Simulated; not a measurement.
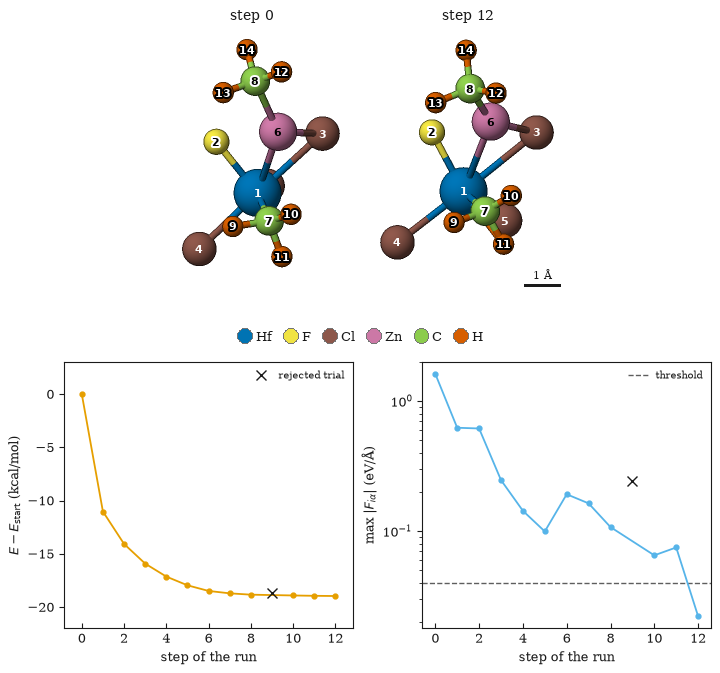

First and last geometry of a constrained relaxation of C₂H₆Cl₃FHfZn, with the history of the run. Style: ball-and-stick. Shown from a free direction.

The reaction that was planned forms Hf1–C7, F2–Zn6 and breaks Hf1–F2, Zn6–C7 (atoms numbered from 1 in input order).

Theory: RKS PBE0-D4/def2-SVP. (held fixed: the distance between atoms 1 (Hf) and 7 (C), the distance between atoms 2 (F) and 6 (Zn), the distance between atoms 1 (Hf) and 2 (F), the distance between atoms 6 (Zn) and 7 (C), counting from 1; force threshold 0.04 eV/Å; at most 150 steps)

Did the run converge, and what did it change?

Answer. It converged. Over 11 accepted moves (12 points after the start) the energy falls by 19.0 kcal/mol. Largest force component left free by the constraints: 1.6 eV/Å at the start, 0.022 eV/Å at the end. The line search rejected the trial step at point 9 of the run, counted from 0. The largest move after the best rigid fit is that of Cl5, 1.18 Å. Largest moves by element: Cl 1.18 Å, H 0.62 Å, F 0.39 Å, Zn 0.36 Å, Hf 0.31 Å, C 0.30 Å. Among the contacts that change: Zn6–H10 2.475 → 2.260 Å, Hf1–Cl3 2.490 → 2.655 Å, Hf1–Zn6 2.889 → 3.021 Å, Zn6–C8 2.043 → 1.938 Å. Among the angles between lasting bonds that change: Cl5–Hf1–C7 158.3° → 121.7°, F2–Hf1–Cl5 104.7° → 131.7°, Cl3–Zn6–C8 136.6° → 154.8°. The run took about 40 s of wall time on a shared GPU.

Hardware used: one NVIDIA H100 GPU, with 4 threads of AMD EPYC 7R13. The host and GPU were shared with other jobs. The program was a development build.
